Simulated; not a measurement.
## Li6BiSb (built on the sites of a database entry of Li3Sb): relaxing the cell for a phonon run

Aim: bring Li6BiSb (built on the sites of a database entry of Li3Sb) to small forces and stress, as phonons need.

Method: DFT PBEsol, scalar-relativistic, plane waves, norm-conserving pseudopotentials.

The structure was built from a prototype and need not be the compound's stable phase.

### Step 1. Starting point

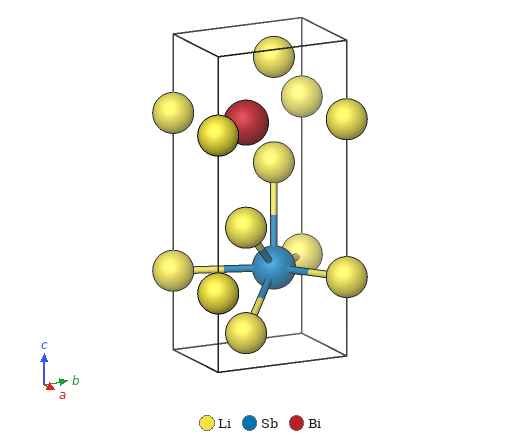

The cell as given, slightly off an axis (lithium yellow, antimony blue, bismuth red). Bonds to atoms that aren't drawn are left out. Some periodic images of atoms are drawn too.

### Step 2. Probe on a coarse mesh

A quick single point on a coarse mesh tells whether the cell has a gap and how far it is from rest, which sets the k mesh and smearing that follow.

The input, input.yaml:

```yaml
crystal:
  lattice:
    - [4.7394, 0.0, 0.0]
    - [-2.3697, 4.10444, 0.0]
    - [0.0, 0.0, 8.37687]
  atoms:
    - { symbol: Li, position: [0.0, 0.0, 0.25] }
    - { symbol: Li, position: [0.0, 0.0, 0.75] }
    - { symbol: Li, position: [0.3333333333, 0.6666666667, 0.583] }
    - { symbol: Li, position: [0.6666666667, 0.3333333333, 0.083] }
    - { symbol: Li, position: [0.3333333333, 0.6666666667, 0.917] }
    - { symbol: Li, position: [0.6666666667, 0.3333333333, 0.417] }
    - { symbol: Sb, position: [0.3333333333, 0.6666666667, 0.25] }
    - { symbol: Bi, position: [0.6666666667, 0.3333333333, 0.75] }
kpoints:
  mp_grid: { grid: [6, 6, 2] }
hamiltonian:
  xc: pbesol
  pseudopotentials: { kind: nc }
scf:
  occupations: { method: gaussian, width: 0.1 }
output:
  forces: true
  stress: true
  eigenvalues: true
```

Run with:

```
> dft run input.yaml --threads 8 --pin off --max-ram 14336MiB --backend cpu --events-out ev --progress --plain --runs-dir out
```

Numbers of over 12 decimals in the logs are rounded to 6 here.

Log:

```text
Engine: dft, x86_64-unknown-linux-gnu
Pseudopotentials: kind: nc
Pseudopotential: Li, nc, valence charge 3, recommended cutoff 1006.821291 eV (normal), Li.nc.paw (PseudoDojo's, or run here from an input of PseudoDojo's: the run reads no file of this project's for it)
[...]
k-point 0: bands = [... 20 lower, 4.1507, 4.1507, 4.6382, 4.6382, 5.8571, 7.2927, 7.4602, 7.6883, ... 3 higher]
  k-point 1: bands = [... 20 lower, 4.3152, 4.3152, 4.4633, 4.4633, 6.7471, 7.1712, 7.5417, 7.5417, ... 3 higher]
  k-point 2: bands = [... 20 lower, 3.5879, 3.6759, 4.0089, 4.4121, 6.4410, 7.2428, 7.7248, 7.8624, ... 3 higher]
  k-point 13: bands = [... 20 lower, 2.2109, 2.2302, 3.3449, 3.4003, 6.6758, 6.6961, 7.2311, 7.4511, ... 3 higher]
[key lines of the parts left out:]
SCF converged after 8 iterations
Free energy (F): -5865.194471 eV
Fermi energy:    4.817566 eV
P = ⅓ Tr σ = -0.5605 GPa (-5.605 kbar)
```

It took 3.3 s on 8 threads of Intel Xeon Platinum 8375C at 2.90GHz (Ice Lake), shared host; peak memory 1.3 GiB; 17 s of CPU time.

A gap read on the k-mesh alone can miss the band edges.

This step gave:

```
pressure           : -0.5605 GPa
volume per atom    : 20.37 Å³
gap on the k-mesh  : 0.3588 eV
direct gap on mesh : 1.219 eV
```

The coarse mesh shows a gap of 0.36 eV and a pressure of -0.6 GPa.

### Step 3. Relaxation

Harmonic phonons are second derivatives at a point where the forces vanish, and they are wanted at zero stress, so atoms and cell are relaxed first.

input.yaml: that of step 2 with these lines changed.

```diff
@@ -15,3 +15,3 @@
 kpoints:
-  mp_grid: { grid: [6, 6, 2] }
+  mp_grid: { grid: [9, 9, 4] }
 hamiltonian:
@@ -20,3 +20,3 @@
 scf:
-  occupations: { method: gaussian, width: 0.1 }
+  occupations: { method: gaussian, width: 0.02 }
 output:
@@ -25 +25,10 @@
   eigenvalues: true
+  write_density: true
+  write_potential: true
+  elf: true
+  volumetric_format: npy
+relax:
+  adjacent_minimum: "off"
+  f_tol: 0.005
+  max_steps: 80
+  cell: { stress_tol: 0.05 }
```

Log:

```text
[...]
Crystal: 8 atoms, lattice volume = 162.952 Å³
Basis set: ecut = 1088.45545 eV, 13275 PW (Γ), exchange–correlation on 108×108×192 points (8 copies of the dense FFT grid, shifted against one another)
Bands: 32, of which v1, the nominal top of the filled ones, is band 24 counted from 1 (23 counted from 0)
Symmetry: 12 space group operations
[...]
k-points: 36 of 324 (time reversal used)
[...]
SCF iter   1: F=—  HF=-5865.799986 eV  |F-HF|=—  |Δ(HF+E_count)|=         —  Δρ=2.79e-2  dr2=1.42e0  ethr=3.10e-3  ⟨swp⟩=8.7  Hψ=5945  notcnv=0  defer=1
[...]
SCF iter   8: F=-5865.207361 eV  HF=-5865.207361 eV  |F-HF|=5.72e-9  |Δ(HF+E_count)|=   6.58e-9  Δρ=2.89e-6  dr2=8.66e-9  ethr=2.08e-10  ⟨swp⟩=17.6  Hψ=9725  notcnv=0
SCF 1 converged in 8 iterations: F = -5865.207361 eV  dr2 = 8.66e-9
relax step   1: F+E_penalty+E_count = -5865.20736111 eV  Δ(F+E_penalty+E_count) = +0.000e0 eV  max|allowed force component| = 2.377e-1 eV/Å  Δτ_max = 0.0000 Å  P = -0.580 GPa  Ω = 162.952 Å³  (8 SCF iters, dr2 threshold 1.00e-7 eV, accepted)
Crystal: 8 atoms, lattice volume = 158.554 Å³
Basis set: ecut = 1088.45545 eV, 12945 PW (Γ), exchange–correlation on 108×108×192 points (8 copies of the dense FFT grid, shifted against one another)
[...]
iter 1 solved again at ethr=5.66e-5 eV; its pass at ethr=3.10e-3 eV (dr2=2.72e-2 eV) is discarded
[...]
SCF iter   5: F=-5865.213091 eV  HF=-5865.213091 eV  |F-HF|=2.73e-8  |Δ(HF+E_count)|=   3.85e-6  Δρ=1.36e-5  dr2=5.56e-7  ethr=1.67e-9  ⟨swp⟩=12.6  Hψ=10778  notcnv=0
SCF 2 converged in 5 iterations: F = -5865.213091 eV  dr2 = 5.56e-7
relax step   2: F+E_penalty+E_count = -5865.21309137 eV  Δ(F+E_penalty+E_count) = -5.730e-3 eV  max|allowed force component| = 2.807e-1 eV/Å  Δτ_max = 0.1246 Å  P = +0.120 GPa  Ω = 158.554 Å³  energy of the carried Pulay correction = +5.799e-4 eV  (5 SCF iters, dr2 threshold 8.00e-7 eV, accepted)
Crystal: 8 atoms, lattice volume = 159.241 Å³
Basis set: ecut = 1088.45545 eV, 12969 PW (Γ), exchange–correlation on 108×108×192 points (8 copies of the dense FFT grid, shifted against one another)
[...]
SCF iter   5: F=-5865.231043 eV  HF=-5865.231043 eV  |F-HF|=5.21e-9  |Δ(HF+E_count)|=   4.05e-8  Δρ=4.09e-6  dr2=1.93e-8  ethr=1.32e-9  ⟨swp⟩=8.0  Hψ=7607  notcnv=0
SCF 3 converged in 5 iterations: F = -5865.231043 eV  dr2 = 1.93e-8
relax step   3: F+E_penalty+E_count = -5865.23104282 eV  Δ(F+E_penalty+E_count) = -1.795e-2 eV  max|allowed force component| = 1.377e-2 eV/Å  Δτ_max = 0.0661 Å  P = +0.001 GPa  Ω = 159.241 Å³  energy of the carried Pulay correction = +4.882e-4 eV  (5 SCF iters, dr2 threshold 8.00e-7 eV, accepted)
[...]
relax step   4: F+E_penalty+E_count = -5865.23114847 eV  Δ(F+E_penalty+E_count) = -1.057e-4 eV  max|allowed force component| = 1.250e-3 eV/Å  Δτ_max = 0.0035 Å  P = -0.002 GPa  Ω = 159.243 Å³  energy of the carried Pulay correction = +4.879e-4 eV  (4 SCF iters, dr2 threshold 1.18e-8 eV, accepted)
Basis set: ecut = 1088.45545 eV, 12993 PW (Γ), exchange–correlation on 108×108×180 points (8 copies of the dense FFT grid, shifted against one another)
[...]
SCF iter   4: F=-5865.230767 eV  HF=-5865.230767 eV  |F-HF|=3.64e-12  |Δ(HF+E_count)|=  6.55e-11  Δρ=1.33e-7  dr2=2.20e-11  ethr=1.00e-12  ⟨swp⟩=9.5  Hψ=6714  notcnv=0
SCF 5 converged in 4 iterations: F = -5865.230767 eV  dr2 = 2.20e-11
relax step   5: F+E_penalty+E_count = -5865.23076696 eV  Δ(F+E_penalty+E_count) = +3.815e-4 eV  max|allowed force component| = 1.251e-3 eV/Å  Δτ_max = 0.0000 Å  P = -0.010 GPa  Ω = 159.243 Å³  stress off target by 9.91e-3 GPa  SCF on the basis re-selected at this cell (its energy is not comparable with the rows above)  (4 SCF iters)
basis re-selected at this cell: Δ(F+E_penalty+E_count) = +3.815e-4 eV, ΔP = -0.008 GPa vs the last step (what re-selecting the basis moved, of the pressure what is left beyond the Pulay correction that the steps carried, after the strain that the cell walked since its last selection, with what the two solves' SCF thresholds leave and, on support functions, any second-order correction that the steps lacked; it is no measure of the basis error at this ecutwfc). The dense FFT grid was sized anew with the basis: this SCF ran on 54×54×90 points, the steps before it on 54×54×96, so part of this shift can come from that change (see relax.cell in the input reference). [rest of the remark cut]
SCF converged after 4 iterations
Free energy (F): -5865.230767 eV
[...]
Internal energy: -5865.230767 eV  (E = F + TS)
E sigma→0 (E₀):  -5865.230767 eV
Fermi energy:    5.008324 eV
[...]
--- Forces (eV/Å), atoms counted from 1 ---
  atom   1  Li    -0.00000000     0.00000000    -0.00000000
  atom   2  Li     0.00000000    -0.00000000     0.00000000
  atom   3  Li    -0.00000000     0.00000000     0.00125138
  atom   4  Li     0.00000000     0.00000000     0.00086666
  atom   5  Li    -0.00000000     0.00000000    -0.00125138
  atom   6  Li     0.00000000     0.00000000    -0.00086666
  atom   7  Sb    -0.00000000     0.00000000    -0.00000000
  atom   8  Bi     0.00000000     0.00000000    -0.00000000
  max |Σ_I F_I| component: 3.30e-17 eV/Å
--- Stress (GPa, compression-positive) ---
       -0.009911      -0.000000      -0.000000
       -0.000000      -0.009911       0.000000
       -0.000000       0.000000      -0.008979
  P = ⅓ Tr σ = -0.0096 GPa (-0.096 kbar)
--- Band table (eV; the first three rows and the last of 36) ---
  k-point 0: bands = [... 20 lower, 4.3012, 4.3012, 4.8400, 4.8400, 6.1168, 7.5799, 7.5919, 7.7923, ... 4 higher]
  k-point 1: bands = [... 20 lower, 4.3533, 4.3533, 4.7835, 4.7835, 6.7661, 7.5191, 7.6935, 7.6935, ... 4 higher]
  k-point 2: bands = [... 20 lower, 4.4265, 4.4265, 4.7053, 4.7053, 7.0851, 7.4354, 7.6409, 7.6409, ... 4 higher]
  k-point 35: bands = [... 20 lower, 2.2856, 2.3849, 3.4763, 3.5962, 6.8508, 6.8707, 7.4291, 7.7255, ... 4 higher]
--- Relaxed structure (4 steps of the walk, 4 accepted, 1 SCFs on fresh bases) ---
  F+E_penalty+E_count = -5865.23076696 eV   max|allowed force component| = 1.251e-3 eV/Å   (the final SCF, on the basis selected at the relaxed cell)
  cell:  # Å, volume = 159.2432 Å³
    - [4.693301, 0.0, 0.0]
    - [-2.346650, 4.064518, 0.0]
    - [0.0, 0.0, 8.347827]
  atoms:
    - { symbol: Li, position: [0, 0, 0.250000] }
    - { symbol: Li, position: [0, 0, 0.75] }
    - { symbol: Li, position: [0.333333, 0.666667, 0.584727] }
    - { symbol: Li, position: [0.666667, 0.333333, 0.090307] }
    - { symbol: Li, position: [0.333333, 0.666667, 0.915273] }
    - { symbol: Li, position: [0.666667, 0.333333, 0.409693] }
    - { symbol: Sb, position: [0.333333, 0.666667, 0.250000] }
    - { symbol: Bi, position: [0.666667, 0.333333, 0.75] }
```

Wall time 32 s (8 threads); peak memory 1.6 GiB.

Step by step:

```csv
step,energy less that of the first step (eV),largest force component (eV/Å),pressure (GPa),volume (Å³)
1,0.0000,0.2377,-0.58,162.95
2,-0.0057,0.2807,0.12,158.55
3,-0.0237,0.0138,0.00,159.24
4,-0.0238,0.0013,0.00,159.24
5*,-0.0234,0.0013,-0.01,159.24
```

Relaxation steps marked * repeat the geometry before them on a plane-wave basis chosen anew for their cell, so energy and pressure can jump there.

Forces are held to the 12 operations that the run works with; a distortion that breaks them can't arise in this run.

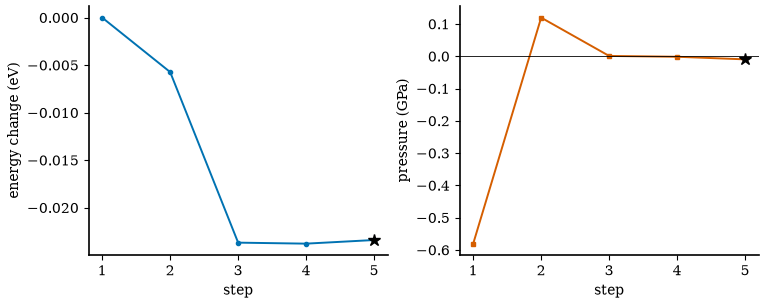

Energy and pressure along the relaxation. Stars mark steps on a basis chosen anew.

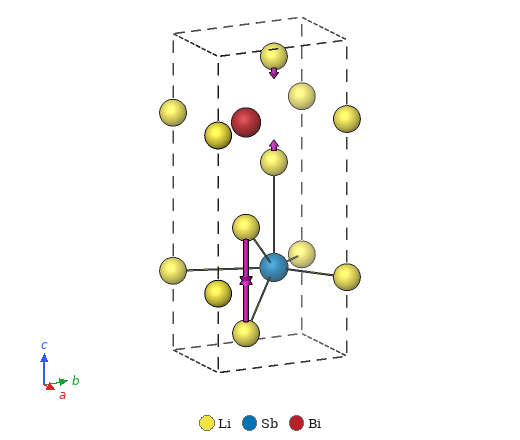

Displacements in the relaxation, exaggerated, measured against the changing cell; the longest in the cell stands for 0.06 Å. Bonds to atoms that aren't drawn are left out. Some periodic images of atoms are drawn too.

```csv
"conventional cell, symmetrised",before,after,change
a (Å),4.739,4.693,-1.0 %
b (Å),4.739,4.693,-1.0 %
c (Å),8.377,8.348,-0.3 %
volume (Å³/atom),20.37,19.91,-2.3 %
```

The atoms that moved most (Å, as changes of fractional coordinates times the final cell):

```csv
atom,dx,dy,dz,length
Li4,0.000,0.000,0.061,0.061
Li6,0.000,0.000,-0.061,0.061
Li3,0.000,0.000,0.014,0.014
Li5,0.000,0.000,-0.014,0.014
```

This step gave:

* pressure: -0.009600 GPa
* gap on the k-mesh: 0.3366 eV
* volume per atom: 19.91 Å³
* direct gap on mesh: 1.277 eV

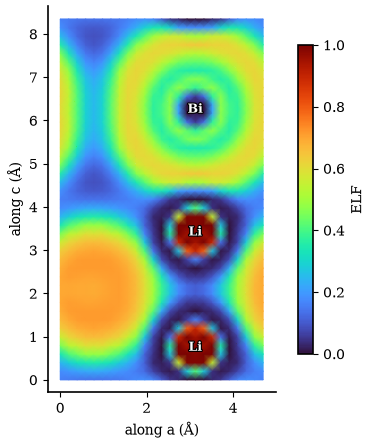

ELF in the ac plane at fractional y = 0.333, with atoms of Li and Bi within 0.2 Å of it. It is the smooth field of the valence electrons, not physical close to the nuclei.

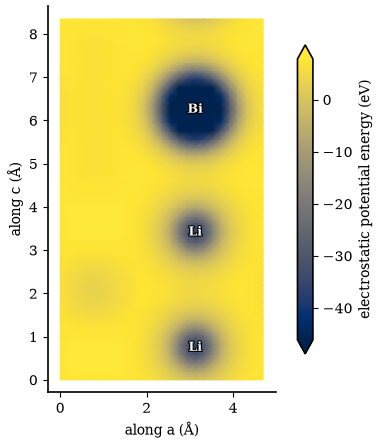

Electrostatic potential energy in the ac plane at fractional y = 0.333, with atoms of Li and Bi within 0.2 Å of it. With pseudopotentials it is smooth inside the atoms' cores, unlike the true potential.

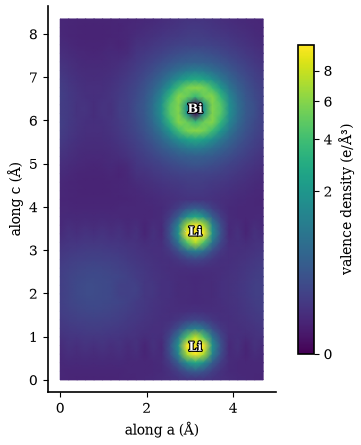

Valence density in the ac plane at fractional y = 0.333, with atoms of Li and Bi within 0.2 Å of it. It is the smooth field of the valence electrons, not physical close to the nuclei. The colour scale is stretched toward low values.

In this step the volume went from 20.37 to 19.91 Å³/atom.

### Step 4. Relaxing to small forces for the phonons

Phonons need a cell at rest on their own settings, so the relaxation is repeated with tight tolerances on forces and stress, using the mesh and the filling of the phonon run that follows.

The input, input.yaml:

```yaml
crystal:
  lattice:
    - [4.6933008476, 0.0, 0.0]
    - [-2.3466504238, 4.0645177617, 0.0]
    - [0.0, 0.0, 8.3478274811]
  atoms:
    - { symbol: Li, position: [0.0, 0.0, 0.25] }
    - { symbol: Li, position: [0.0, 0.0, 0.75] }
    - { symbol: Li, position: [0.3333333333, 0.6666666667, 0.5847270056] }
    - { symbol: Li, position: [0.6666666667, 0.3333333333, 0.0903069438] }
    - { symbol: Li, position: [0.3333333333, 0.6666666667, 0.9152729944] }
    - { symbol: Li, position: [0.6666666667, 0.3333333333, 0.4096930562] }
    - { symbol: Sb, position: [0.3333333333, 0.6666666667, 0.25] }
    - { symbol: Bi, position: [0.6666666667, 0.3333333333, 0.75] }
kpoints:
  mp_grid: { grid: [9, 9, 4] }
hamiltonian:
  xc: pbesol
  pseudopotentials: { kind: nc }
scf:
  occupations: { method: fixed }
output:
  forces: true
  stress: true
  eigenvalues: true
relax:
  adjacent_minimum: "off"
  f_tol: 0.001
  max_steps: 60
  cell: { stress_tol: 0.01 }
```

Log:

```text
[...]
Crystal: 8 atoms, lattice volume = 159.243 Å³
Basis set: ecut = 1088.45545 eV, 12993 PW (Γ), exchange–correlation on 108×108×180 points (8 copies of the dense FFT grid, shifted against one another)
Bands: 32, of which v1, the nominal top of the filled ones, is band 24 counted from 1 (23 counted from 0)
Symmetry: 12 space group operations
[...]
- [0, 0, 8.346607]
  atoms:
    - { symbol: Li, position: [0, 0, 0.250000] }
    - { symbol: Li, position: [0, 0, 0.750000] }
    - { symbol: Li, position: [0.333333, 0.666667, 0.584799] }
    - { symbol: Li, position: [0.666667, 0.333333, 0.090343] }
    - { symbol: Li, position: [0.333333, 0.666667, 0.915201] }
    - { symbol: Li, position: [0.666667, 0.333333, 0.409657] }
    - { symbol: Sb, position: [0.333333, 0.666667, 0.250000] }
    - { symbol: Bi, position: [0.666667, 0.333333, 0.750000] }
[key lines of the parts left out:]
SCF converged after 4 iterations
Free energy (F): -5865.230770 eV
Fermi energy:    4.843140 eV
P = ⅓ Tr σ = 0.0019 GPa (0.019 kbar)
```

Elapsed: 18 s, on 8 threads; peak memory 1.6 GiB.

Little changed from the start: no atom moved by 0.005 Å and no cell edge by 0.1 %.

Numbers from this step:

```
pressure           : 0.001923 GPa
gap on the k-mesh  : 0.3367 eV
volume per atom    : 19.90 Å³
direct gap on mesh : 1.279 eV
```

The largest force component left is 0.94 meV/Å and the pressure is 0.002 GPa, within the tolerances set. The cell now holds 19.90 Å³/atom.

### Step 5. What came out

- space group after relaxation (within 0.01 Å): P-6m2
- lattice constant a: 4.693 Å
- lattice constant b: 4.693 Å
- lattice constant c: 8.347 Å
- volume per atom: 19.9 Å³
- gap on the k-mesh: 0.337 eV

**Reading.** The largest force component left is 0.94 meV/Å and the pressure is 0.002 GPa, within the tolerances set. The cell now holds 19.90 Å³/atom. The relaxation keeps the symmetry of its start, so it says nothing on stability against lower symmetry. Spin-orbit coupling is left out, which can matter for the heavy elements here. The starting cell was built on a prototype and not taken from a measurement, so the phase need not exist.

[Logs are printed without paths, hosts, clocks, repeated set-up lines and the standing remarks that a program may print on its own settings, such as how far it seeks lower states.]

[Hosts, paths, dates, database ids (printed as entryN), source tags and the programs' standing remarks are cut or masked in the printed files.]
